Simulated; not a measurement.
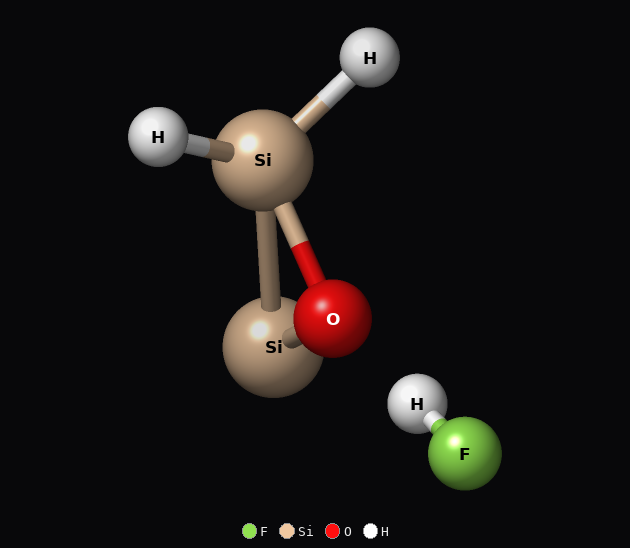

The geometry was computed by an optimisation with PBE0-D4/def2-TZVP. No frequency run is at hand to confirm it as a minimum. Level of theory: RKS PBE0-D4/def2-TZVP.

What does the calculation give?

The species is FH3OSi2.
- dipole moment: 4.38 D
- dispersion correction: −11.5 kJ/mol

Time and hardware: the PBE0-D4/def2-TZVP run behind this (7 atoms in its input) took 81 s (wall time) on 2 threads of Arm Neoverse V1. The host was shared with other jobs. The program was a development build.
